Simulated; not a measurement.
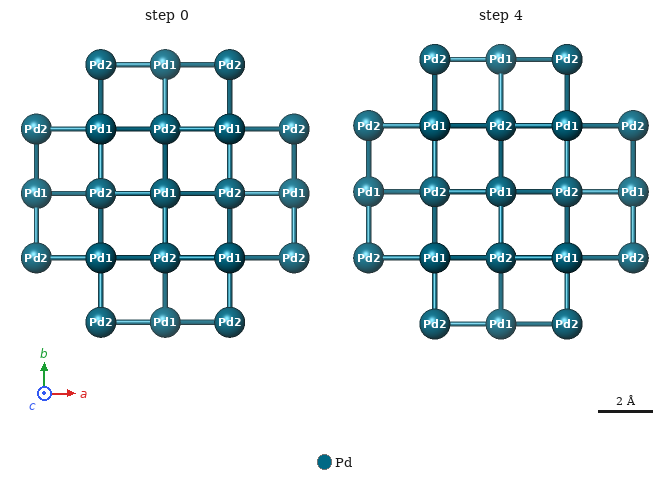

The structure of crystalline Pd (built on the beta-tin_141 type) (coarse preliminary run) before (left) and after (right) a relaxation, at one scale.

The picture is a ball-and-stick view of the conventional cell (2 times the calculation's cell), seen along the c axis. Lengths and directions refer to the drawn axes.

Case: beta-tin type (I4_1/amd, No. 141).

The calculation used DFT r2SCAN, scalar-relativistic, plane waves, PAW. Settings: plane-wave cutoff 500 eV; k-point mesh 8 × 8 × 8; occupations gaussian; smearing width 0.1 eV; no spin polarisation; cell and atoms relaxed; force threshold 0.04 eV/Å; at most 70 steps.

### Describe what moved and what it gained.

The atoms keep their places relative to the cell (all moves are under 0.005 Å). Cell: a = b 4.836 → 4.967 Å (+2.7 %), c 2.638 → 2.667 Å (+1.1 %). Volume +6.6 %. Near-neighbour distances that change, for instance: Pd1–Pd2 2.506 → 2.571 Å, Pd1–Pd1 2.638 → 2.667 Å. The space group stays I4_1/amd (No. 141). After 3 accepted moves (4 points after the start) the energy has fallen by 73.6 meV per cell of the calculation. All forces vanish by symmetry, so only the cell relaxes. Pressure: 11.67 GPa at the start and 0.04 GPa at the end. At 1 point the geometry stayed and the basis and grid were re-selected for the new cell (energy shift of 3.7 meV per cell of the calculation at most each time).

The r2SCAN cell relaxation behind this (2 atoms in its input) needed 34 s of wall time on one thread (processor not recorded). The program was a development build.
